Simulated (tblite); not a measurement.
Relaxed scan, with input and output: C7H10N (charge −1)

System: C7H10N, charge −1.
Method: GFN2-xTB relaxed scan under a harmonic restraint, gas phase (tblite 0.8.0).

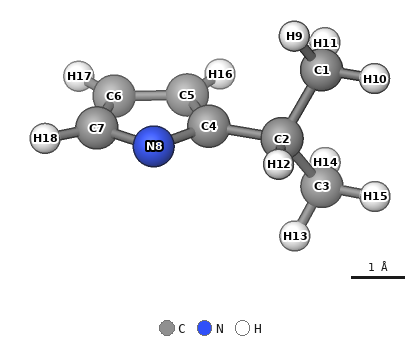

*The input geometry (ball-and-stick view, seen at a tilt; atoms are numbered from 1 in the order of the input).*

Bond lengths as drawn: C–C 1.38 to 1.53 Å, C–H 1.08 to 1.10 Å and C–N 1.35 Å.

## Input
```
{"job": {"xc": "GFN2-xTB", "basis": "xTB", "coordinate": [["t", [4, 3, 1, 0], 0.16666666666666666], ["t", [4, 3, 1, 2], 0.16666666666666666], ["t", [4, 3, 1, 11], 0.16666666666666666], ["t", [7, 3, 1, 0], 0.16666666666666666], ["t", [7, 3, 1, 2], 0.16666666666666666], ["t", [7, 3, 1, 11], 0.16666666666666666]], "kind": "drive"}, "charge": -1, "multiplicity": 1}
C     -1.648210    -0.938010     0.768463
C     -1.031326     0.334978     0.178996
C     -1.524030     0.531579    -1.258802
C      0.469673     0.293747     0.240456
C      1.326182    -0.616339    -0.363689
C      2.621066    -0.220144     0.000907
C      2.453245     0.898517     0.797035
N      1.153891     1.221065     0.950442
H     -1.324045    -1.065831     1.799364
H     -2.740951    -0.900038     0.746626
H     -1.321185    -1.807010     0.200047
H     -1.359363     1.192201     0.780536
H     -1.111632     1.450457    -1.670886
H     -1.192674    -0.297783    -1.881432
H     -2.615434     0.585627    -1.304159
H      1.055968    -1.460045    -0.988516
H      3.555885    -0.691854    -0.281696
H      3.224181     1.495199     1.274653
```

The first line tells a small driver script what to run in tblite; the rest is the geometry in Å.

Machine: 1 CPU thread, shared host.

Command:
```bash
OMP_NUM_THREADS=1 python <driver script> task.json out
```

## Log
```
point  coordinate     E/eV
  0     44.700     -630.95144
  1     59.700     -630.93730
  2     74.700     -630.92310
  3     89.800     -630.91378
  4    104.800     -630.90744
  5    119.800     -630.90201
  6    134.900     -630.90245
  7    149.900     -630.91178
  8    165.000     -630.92691
  9    179.900     -630.93985
 10    194.900     -630.95006
 11    209.900     -630.95475
```

## Summary

```csv
quantity,value
outcome,converged
wall time,2.7 s
peak memory,0.19 GiB
```

Hardware: one thread of Arm Neoverse V1. The machine was shared with other jobs.
